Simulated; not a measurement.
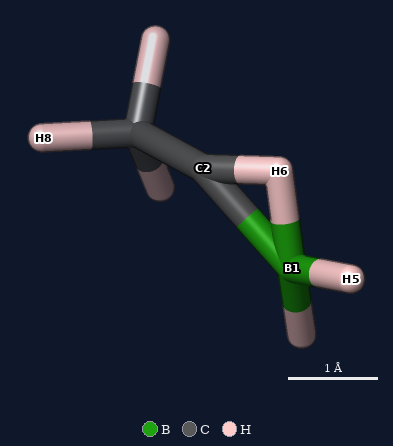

Figure 1. The input geometry (stick view, seen at a tilt; atoms are numbered from 1 in the order of the input).

**Run report: C₂H₆B, geometry relaxation**

The run: geometry relaxation of C₂H₆B, multiplicity 2. Method and program: UKS PBE0-D4/def2-SVP.

It belongs to a series of runs on one base structure; here: end point B relaxed. Figures and captions count atoms from 1; the log counts them from 0 in places.

## Log
```
The last accepted step is kept in [file] (removed where the run ends without a failure and the disk answers)
Engine: dft, x86_64-unknown-linux-gnu
Functional definition: PBE0
  parameter a = 0.25
  parameter kappa = 0.804
  parameter beta = 0.06672455060314922
  exchange = (1 - a)*pbe_x(kappa = kappa, mu = beta*pi^2/3) + a*exact_x
  correlation = pbe_c(beta = beta)
821 factors; integrals over basis functions are off by at most 3.7e-4 eV
mean field evaluation 1: about -2832.8684 eV, gradient 2.6e1 eV
mean field evaluation 2: about -2832.6566 eV, gradient 2.8e1 eV
mean field evaluation 4: about -2836.8387 eV, gradient 1.3e0 eV
mean field evaluation 8: about -2836.8796 eV, gradient 6.6e-2 eV
mean field evaluation 16: about -2836.8798 eV, gradient 3.5e-4 eV
mean field -2836.87982630 eV, -104.2534107103 hartree, gradient 3.9e-5 eV, S^2 0.758982; 2 other end points of the search recorded, 0 dependent functions left out
the calculation of the forces begins
reference -2836.87985057 eV, -104.2534116022 hartree; 12, 11 occupied and 60, 61 virtual orbitals, 821 factors
relax step   1: F+E_penalty+E_count = -2836.97013827 eV  Δ(F+E_penalty+E_count) = +0.000e0 eV  max|allowed force component| = 7.447e0 eV/Å  Δτ_max = 0.0000 Å  (43 SCF iters, accepted)
these checks for a lower state are left out or cut short: starts, cluster_reference, orbital_swaps, neighbouring_geometries, increment
821 factors; integrals over basis functions are off by at most 4.4e-4 eV
mean field evaluation 32: about -2838.4842 eV, gradient 1.9e-5 eV
mean field -2838.48416970 eV, -104.3123692426 hartree, gradient 1.9e-5 eV, S^2 0.757526; 0 other end points of the search recorded, 0 dependent functions left out
[... from here on the field's lines of each further geometry are left out, up to the last ...]
relax step   2: F+E_penalty+E_count = -2838.57447260 eV  Δ(F+E_penalty+E_count) = -1.604e0 eV  max|allowed force component| = 3.817e0 eV/Å  Δτ_max = 0.1972 Å  (33 SCF iters, accepted)
relax step   3: F+E_penalty+E_count = -2839.37275838 eV  Δ(F+E_penalty+E_count) = -7.983e-1 eV  max|allowed force component| = 1.458e0 eV/Å  Δτ_max = 0.1945 Å  (31 SCF iters, accepted)
relax step   4: F+E_penalty+E_count = -2839.60158971 eV  Δ(F+E_penalty+E_count) = -2.288e-1 eV  max|allowed force component| = 1.269e0 eV/Å  Δτ_max = 0.1947 Å  (30 SCF iters, accepted)
relax step   5: F+E_penalty+E_count = -2839.76310259 eV  Δ(F+E_penalty+E_count) = -1.615e-1 eV  max|allowed force component| = 1.057e0 eV/Å  Δτ_max = 0.1997 Å  (34 SCF iters, accepted)
relax step   6: F+E_penalty+E_count = -2839.99256279 eV  Δ(F+E_penalty+E_count) = -2.295e-1 eV  max|allowed force component| = 7.546e-1 eV/Å  Δτ_max = 0.1975 Å  (31 SCF iters, accepted)
relax step   7: F+E_penalty+E_count = -2840.20747395 eV  Δ(F+E_penalty+E_count) = -2.149e-1 eV  max|allowed force component| = 7.414e-1 eV/Å  Δτ_max = 0.1953 Å  (30 SCF iters, accepted)
relax step   8: F+E_penalty+E_count = -2840.40337900 eV  Δ(F+E_penalty+E_count) = -1.959e-1 eV  max|allowed force component| = 5.004e-1 eV/Å  Δτ_max = 0.1952 Å  (30 SCF iters, accepted)
relax step   9: F+E_penalty+E_count = -2840.50592465 eV  Δ(F+E_penalty+E_count) = -1.025e-1 eV  max|allowed force component| = 3.698e-1 eV/Å  Δτ_max = 0.1947 Å  (30 SCF iters, accepted)
relax step  10: F+E_penalty+E_count = -2840.55012870 eV  Δ(F+E_penalty+E_count) = -4.420e-2 eV  max|allowed force component| = 3.261e-1 eV/Å  Δτ_max = 0.2000 Å  (30 SCF iters, accepted)
relax step  11: F+E_penalty+E_count = -2840.57104042 eV  Δ(F+E_penalty+E_count) = -2.091e-2 eV  max|allowed force component| = 2.836e-1 eV/Å  Δτ_max = 0.2000 Å  (30 SCF iters, accepted)
relax step  12: F+E_penalty+E_count = -2840.57769615 eV  Δ(F+E_penalty+E_count) = -6.656e-3 eV  max|allowed force component| = 2.313e-1 eV/Å  Δτ_max = 0.1293 Å  (30 SCF iters, accepted)
relax step  13: F+E_penalty+E_count = -2840.58417769 eV  Δ(F+E_penalty+E_count) = -6.482e-3 eV  max|allowed force component| = 7.302e-2 eV/Å  Δτ_max = 0.0774 Å  (30 SCF iters, accepted)
relax step  14: F+E_penalty+E_count = -2840.58493487 eV  Δ(F+E_penalty+E_count) = -7.572e-4 eV  max|allowed force component| = 2.582e-2 eV/Å  Δτ_max = 0.0336 Å  (31 SCF iters, accepted)
the calculation of the forces begins
reference -2840.49329863 eV, -104.3862033691 hartree; 12, 11 occupied and 60, 61 virtual orbitals, 821 factors
relax step  15: F+E_penalty+E_count = -2840.58506164 eV  Δ(F+E_penalty+E_count) = -1.268e-4 eV  max|allowed force component| = 5.298e-3 eV/Å  Δτ_max = 0.0129 Å  (25 SCF iters, accepted)
821 factors; integrals over basis functions are off by at most 6.2e-4 eV
mean field evaluation 128: about -2840.4297 eV, gradient 2.6e0 eV
```

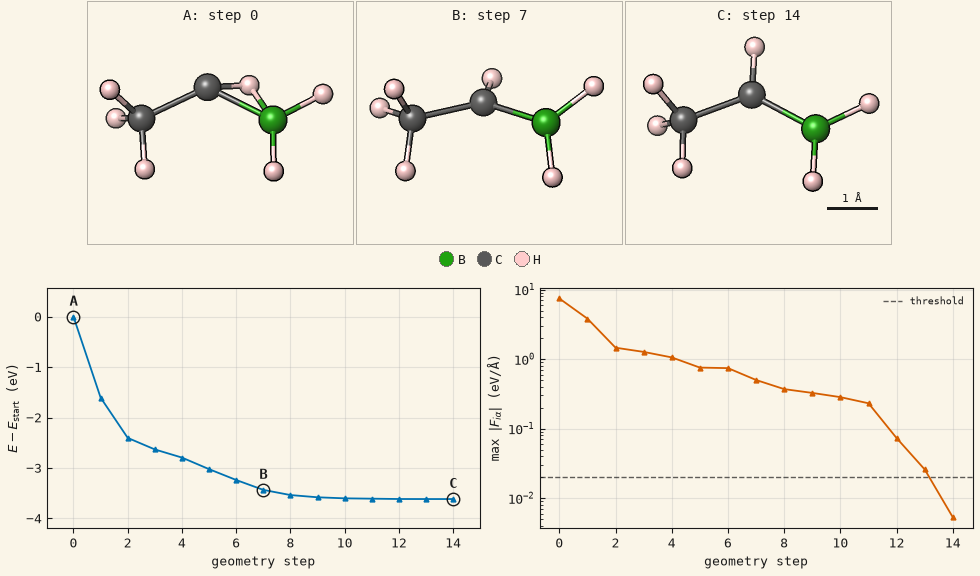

Figure 2. Frames of the relaxation (ball-and-stick view, seen at a tilt) above the curves, on which the letters mark them (the first geometry is step 0 here and step 1 in the log).

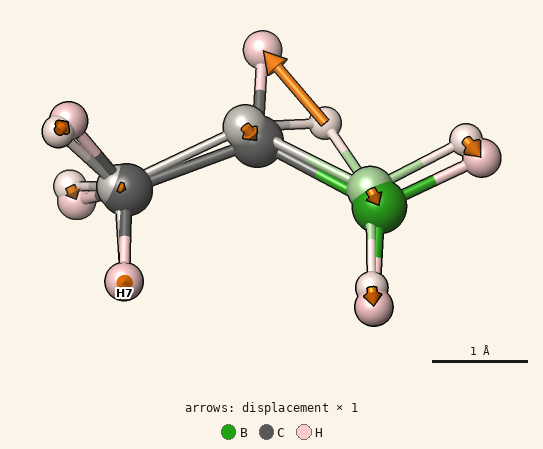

Figure 3. Start (faint) and end (solid) with the displacements as orange arrows, at true length (ball-and-stick view, seen at a tilt). The two geometries are laid on each other by the best rigid fit. H6 moves most after the best rigid fit: 1.02 Å. Largest moves by element: H 1.02 Å, C 0.22 Å, B 0.21 Å. Among the contacts that change: B1–H6 1.170 → 2.282 Å, C2–H6 0.969 → 1.100 Å, B1–H4 1.174 → 1.213 Å, B1–C2 1.509 → 1.528 Å. Bonds break: B1–H6 (1.17 → 2.28 Å). Among the angles that change: B1–C2–H6 50.8° → 119.7°, C3–C2–H6 147.0° → 114.4°. After 14 geometry steps the energy has fallen by 3.615 eV. The largest force component goes from 7.4 to 0.0053 eV/Å. (Atoms are counted from 1 in the order of the input.)

```
mean field -2840.49327322 eV, -104.3862024355 hartree, gradient 2.5e-5 eV, S^2 0.753172; 1 other end points of the search recorded, 0 dependent functions left out
the calculation of the forces begins
reference -2840.49329863 eV, -104.3862033691 hartree; 12, 11 occupied and 60, 61 virtual orbitals, 821 factors
Total energy: -2840.58508704 eV, -104.3895765312 hartree
Atom 0 at    -0.877824     0.670100    -1.189598 Å, force     0.000232     0.001165     0.001088 eV/Å
Atom 1 at    -0.060362     0.510920     0.091739 Å, force    -0.004529     0.000822    -0.004453 eV/Å
Atom 2 at     0.366872    -0.772416     0.696805 Å, force    -0.003455    -0.002858    -0.005281 eV/Å
Atom 3 at    -1.235776    -0.312507    -1.803314 Å, force     0.001616     0.002447     0.002777 eV/Å
Atom 4 at    -1.171427     1.770866    -1.597684 Å, force    -0.001504    -0.000036    -0.001988 eV/Å
Atom 5 at     0.262024     1.404341     0.646145 Å, force     0.001257    -0.004810    -0.000692 eV/Å
Atom 6 at     0.022467    -1.647435     0.127611 Å, force     0.000797     0.003411     0.000278 eV/Å
Atom 7 at     1.469147    -0.819860     0.779934 Å, force     0.003268    -0.000407     0.005298 eV/Å
Atom 8 at    -0.000732    -0.861228     1.736379 Å, force     0.002319     0.000266     0.002973 eV/Å
Dipole moment:     0.207877    -0.104215     0.320431 e Å
```

## Trajectory as extended XYZ (Å, eV, eV/Å), 15 frames, from step=1 to step=15
```
9
Properties=species:S:1:pos:R:3:forces:R:3 step=1 energy=-2836.97014
B    -0.7861    0.7376   -1.0439    1.1739  -1.4439  -3.3166
C     0.2121    0.4954    0.0621    4.0146  -6.6942  -1.9383
C     0.4608   -0.7998    0.7287    0.3584   1.3475   0.9787
H    -1.3141   -0.1708   -1.5668   -0.8141  -0.8637   0.3034
H    -1.0341    1.8322   -1.3813   -0.0893   0.9104  -0.4900
H    -0.3937    1.2417   -0.0636   -4.4278   7.4469   4.6134
H    -0.1682   -1.5897    0.3267   -0.2985  -0.3116  -0.2972
H     1.5110   -1.0870    0.6204    0.2124  -0.1271  -0.2163
H     0.2867   -0.7168    1.8058   -0.1296  -0.2644   0.3628
9
Properties=species:S:1:pos:R:3:forces:R:3 step=2 energy=-2838.57447
B    -0.7293    0.7538   -1.1268    1.2594  -1.1738  -1.5151
C     0.1722    0.4519    0.0551    0.9770  -1.5403  -2.8723
C     0.4894   -0.8046    0.7587   -0.1504   0.6577   0.7107
H    -1.4061   -0.1516   -1.5596   -0.3056  -0.0430   0.2960
H    -0.9329    1.8801   -1.4869    0.2007   0.2423  -0.3043
H    -0.5527    1.2561    0.0521   -1.9193   2.0978   3.8168
H    -0.1430   -1.6090    0.3601   -0.0693  -0.1944  -0.0787
H     1.5408   -1.0820    0.5867   -0.0120   0.0288  -0.0887
H     0.3360   -0.7518    1.8485    0.0196  -0.0751   0.0356
9
Properties=species:S:1:pos:R:3:forces:R:3 step=3 energy=-2839.37276
B    -0.6699    0.7535   -1.1984    0.0175  -0.4983  -0.1944
C     0.1781    0.4235   -0.0126   -0.7096   0.7756  -0.9139
C     0.4989   -0.7910    0.7648   -0.1093   0.0191   0.0016
H    -1.4517   -0.1371   -1.5412    0.1348   0.2806   0.0324
H    -0.8771    1.8973   -1.5405    0.3406  -0.0495  -0.3747
H    -0.6653    1.2307    0.2086    0.2655  -0.6775   1.4582
H    -0.1367   -1.6130    0.3778    0.0958  -0.0467   0.0993
H     1.5461   -1.0811    0.5715   -0.0640   0.0024   0.0439
H     0.3519   -0.7400    1.8581    0.0287   0.1944  -0.1524
9
Properties=species:S:1:pos:R:3:forces:R:3 step=4 energy=-2839.60159
B    -0.7180    0.7669   -1.1837    0.3229   0.0025  -0.7419
C     0.1466    0.4179   -0.0263   -1.2691   1.0617   0.2490
C     0.5080   -0.7852    0.7528   -0.0879  -0.1508  -0.0550
H    -1.4824   -0.1160   -1.5677   -0.0389   0.2892   0.0695
H    -0.7621    1.9031   -1.6633    0.0384  -0.5068   0.1940
H    -0.7286    1.1637    0.3801    0.9227  -0.8831   0.2968
H    -0.1196   -1.6307    0.3977    0.1157   0.0212   0.1062
H     1.5555   -1.0698    0.5528   -0.0595   0.0300   0.0270
H     0.3750   -0.7070    1.8456    0.0558   0.1361  -0.1458
9
Properties=species:S:1:pos:R:3:forces:R:3 step=5 energy=-2839.76310
B    -0.6313    0.7316   -1.3082   -1.0572   0.1992   0.5820
C     0.0152    0.4083    0.0044   -0.6096   0.6184   0.4643
C     0.4992   -0.7805    0.7394    0.0027  -0.0629   0.0518
H    -1.5699   -0.0344   -1.5683    0.5412   0.1199  -0.6003
H    -0.6436    1.8892   -1.7073    0.1491  -0.3940  -0.2724
H    -0.7802    1.0609    0.5433    0.9572  -0.3836  -0.1983
H    -0.0939   -1.6726    0.4491    0.0987  -0.0186   0.0773
H     1.5553   -1.0042    0.5046   -0.1027  -0.0059  -0.0507
H     0.4236   -0.6555    1.8310    0.0205  -0.0725  -0.0537
9
Properties=species:S:1:pos:R:3:forces:R:3 step=6 energy=-2839.99256
B    -0.6783    0.7330   -1.3122   -0.7546  -0.2882   0.5123
C    -0.0746    0.4119    0.0415   -0.7405   0.3938   0.4998
C     0.4807   -0.7802    0.7341    0.0603  -0.0449   0.0491
H    -1.5680   -0.0374   -1.7070    0.6509   0.1692  -0.3314
H    -0.5989    1.8546   -1.7644    0.0341  -0.0756  -0.1699
H    -0.6971    1.0754    0.7219    0.7358  -0.0837  -0.4076
H    -0.0789   -1.7068    0.4833    0.0942   0.1039  -0.0119
H     1.5371   -0.9589    0.4637   -0.0879  -0.0479  -0.0916
H     0.4524   -0.6488    1.8271    0.0077  -0.1268  -0.0488
9
Properties=species:S:1:pos:R:3:forces:R:3 step=7 energy=-2840.20747
B    -0.7432    0.7257   -1.2820   -0.4106  -0.6838  -0.0162
C    -0.1715    0.4182    0.0947   -0.6925   0.5030   0.7414
C     0.4575   -0.7791    0.7349   -0.0881   0.0202  -0.0010
H    -1.5108   -0.0763   -1.8503    0.6467   0.2649   0.1342
H    -0.5926    1.8114   -1.7901   -0.0748   0.1442   0.0357
H    -0.5776    1.1656    0.8473    0.6884  -0.3375  -0.6722
H    -0.0720   -1.7243    0.4926    0.0433   0.1592  -0.0663
H     1.5059   -0.9245    0.4094   -0.1220   0.0337  -0.0715
H     0.4788   -0.6740    1.8316    0.0096  -0.1038  -0.0842
9
Properties=species:S:1:pos:R:3:forces:R:3 step=8 energy=-2840.40338
B    -0.7488    0.6912   -1.2585   -0.2963  -0.2290  -0.0273
C    -0.2029    0.4556    0.1378   -0.3415   0.1984   0.5004
C     0.4168   -0.7685    0.7292   -0.1051   0.0392  -0.0609
H    -1.3476   -0.1787   -1.8819    0.3733   0.0588   0.0728
H    -0.7035    1.7974   -1.7417   -0.0417   0.1154  -0.0180
H    -0.4309    1.2673    0.8736    0.4087  -0.2792  -0.4311
H    -0.1262   -1.6927    0.4515   -0.0022   0.1263  -0.0662
H     1.4476   -0.9128    0.3526   -0.0360   0.0274   0.0208
H     0.4700   -0.7160    1.8256    0.0406  -0.0574   0.0095
9
Properties=species:S:1:pos:R:3:forces:R:3 step=9 energy=-2840.50592
B    -0.7624    0.6783   -1.2416   -0.1986  -0.0837  -0.1195
C    -0.1910    0.4832    0.1530   -0.1635   0.1736   0.3698
C     0.3826   -0.7652    0.7271   -0.0680   0.0072  -0.0211
H    -1.1718   -0.2593   -1.9049    0.1874   0.0605   0.0602
H    -0.8762    1.7991   -1.6837   -0.0163   0.0181  -0.0352
H    -0.2738    1.3424    0.8522    0.2285  -0.2622  -0.2303
H    -0.1882   -1.6592    0.4146    0.0226   0.0919  -0.0187
H     1.4085   -0.9313    0.3464    0.0135   0.0235   0.0044
H     0.4468   -0.7453    1.8249   -0.0056  -0.0290  -0.0096
9
Properties=species:S:1:pos:R:3:forces:R:3 step=10 energy=-2840.55013
B    -0.7970    0.6689   -1.2330   -0.0114  -0.0073   0.3261
C    -0.1939    0.4945    0.1715   -0.0088   0.1042  -0.3238
C     0.3537   -0.7673    0.7279   -0.1038  -0.0349  -0.0448
H    -1.0988   -0.2928   -1.9106    0.0799   0.0206   0.0381
H    -0.9931    1.7862   -1.6576   -0.0159  -0.0293  -0.0277
H    -0.0816    1.3814    0.8133    0.0204  -0.0427  -0.0236
H    -0.1848   -1.6498    0.3465    0.0441  -0.0025  -0.0184
H     1.4069   -0.8860    0.4030    0.0022  -0.0059   0.0254
H     0.3629   -0.7922    1.8271   -0.0066  -0.0023   0.0487
9
Properties=species:S:1:pos:R:3:forces:R:3 step=11 energy=-2840.57104
B    -0.8362    0.6672   -1.2068    0.0121   0.0794  -0.1662
C    -0.1172    0.5107    0.1257   -0.0879  -0.1047   0.2836
C     0.3373   -0.7755    0.7154    0.2236   0.1601  -0.0744
H    -1.1127   -0.3029   -1.8772   -0.0167  -0.0386   0.0181
H    -1.1150    1.7707   -1.6135   -0.0512   0.0302  -0.0242
H     0.0990    1.4073    0.7312    0.0540  -0.1384  -0.0692
H    -0.1193   -1.6585    0.2425   -0.0032   0.0717   0.0004
H     1.4354   -0.8544    0.5620   -0.0565  -0.0649   0.0275
H     0.2031   -0.8219    1.8086   -0.0742   0.0051   0.0044
9
Properties=species:S:1:pos:R:3:forces:R:3 step=12 energy=-2840.57770
B    -0.8612    0.6707   -1.2057   -0.0555  -0.0363   0.0532
C    -0.1062    0.5033    0.1132    0.2313   0.1186   0.0348
C     0.3609   -0.7675    0.7112   -0.1814  -0.2076  -0.1342
H    -1.1851   -0.3055   -1.8486    0.0178   0.0019   0.0098
H    -1.1471    1.7743   -1.6121    0.0111  -0.0041   0.0026
H     0.1943    1.3907    0.6869   -0.0577   0.0979  -0.0119
H    -0.0449   -1.6378    0.1738    0.0415  -0.0557   0.0908
H     1.4643   -0.8441    0.6876    0.0414   0.0837  -0.0393
H     0.0992   -0.8412    1.7818   -0.0485   0.0017  -0.0057
9
Properties=species:S:1:pos:R:3:forces:R:3 step=13 energy=-2840.58418
B    -0.8705    0.6678   -1.1931    0.0327  -0.0121   0.0454
C    -0.0699    0.5131    0.1009   -0.0500  -0.0220  -0.0730
C     0.3613   -0.7715    0.6983    0.0176   0.0252   0.0343
H    -1.2103   -0.3159   -1.8175    0.0095   0.0251   0.0234
H    -1.1643    1.7677   -1.5973   -0.0259   0.0366  -0.0346
H     0.2389    1.4056    0.6648   -0.0008  -0.0109  -0.0130
H    -0.0062   -1.6455    0.1446   -0.0160  -0.0215  -0.0302
H     1.4658   -0.8266    0.7376    0.0142  -0.0096   0.0307
H     0.0296   -0.8521    1.7497    0.0187  -0.0108   0.0171
9
Properties=species:S:1:pos:R:3:forces:R:3 step=14 energy=-2840.58493
B    -0.8761    0.6704   -1.1912   -0.0093   0.0140  -0.0149
C    -0.0639    0.5098    0.0923    0.0125  -0.0075   0.0258
C     0.3657   -0.7727    0.6984    0.0048   0.0018   0.0035
H    -1.2281   -0.3110   -1.8089   -0.0058  -0.0087  -0.0078
H    -1.1710    1.7722   -1.5973    0.0017  -0.0134   0.0028
H     0.2542    1.4033    0.6477    0.0108   0.0137   0.0135
H     0.0139   -1.6471    0.1332    0.0043  -0.0110   0.0037
H     1.4694   -0.8229    0.7709   -0.0169   0.0045  -0.0056
H     0.0102   -0.8592    1.7429   -0.0022   0.0067  -0.0211
9
Properties=species:S:1:pos:R:3:forces:R:3 step=15 energy=-2840.58506
B    -0.8778    0.6701   -1.1896    0.0002   0.0012   0.0011
C    -0.0604    0.5109    0.0917   -0.0045   0.0008  -0.0045
C     0.3669   -0.7724    0.6968   -0.0035  -0.0029  -0.0053
H    -1.2358   -0.3125   -1.8033    0.0016   0.0024   0.0028
H    -1.1714    1.7709   -1.5977   -0.0015   0.0000  -0.0020
H     0.2620    1.4043    0.6461    0.0013  -0.0048  -0.0007
H     0.0225   -1.6474    0.1276    0.0008   0.0034   0.0003
H     1.4691   -0.8199    0.7799    0.0033  -0.0004   0.0053
H    -0.0007   -0.8612    1.7364    0.0023   0.0003   0.0030
```

The run was set up as follows.

## Input file
```yaml
crystal:
  periodic: [false, false, false]
  atoms:
    - { symbol: B, position_ang: [-0.78613, 0.73756, -1.04386] }
    - { symbol: C, position_ang: [0.2121, 0.4954, 0.06207] }
    - { symbol: C, position_ang: [0.46078, -0.79984, 0.72868] }
    - { symbol: H, position_ang: [-1.31409, -0.17077, -1.56677] }
    - { symbol: H, position_ang: [-1.03411, 1.83218, -1.38131] }
    - { symbol: H, position_ang: [-0.39375, 1.24167, -0.06365] }
    - { symbol: H, position_ang: [-0.16817, -1.58966, 0.32666] }
    - { symbol: H, position_ang: [1.51102, -1.087, 0.62042] }
    - { symbol: H, position_ang: [0.28674, -0.71676, 1.80578] }
magnetization:
  spin_polarized: true
  initial_magnetization: 1
basis:
  gaussian: { orbitals: def2-SVP }
hamiltonian:
  xc: pbe0
  dispersion: d4
relax:
  f_tol: 0.02
  max_steps: 50
```

Launched with:
```bash
dft run input.yaml --threads 2 --pin off --max-ram 3072MiB --backend cpu --events-out ev --progress --plain --runs-dir out
```

## Results in brief

| quantity | value |
| --- | --- |
| outcome | converged |
| total energy | −2840.5851 eV |
| mean-field energy | −2840.4933 eV |
| ⟨S²⟩ | 0.753 |
| largest force (length of the vector) at the end | 0.007 eV/Å |
| hardware | 2 threads of Intel Xeon (Sapphire Rapids), 16 GiB of memory available, shared host |
| wall time | 19 s (CPU time 36 s) |
| peak memory | 0.18 GiB |
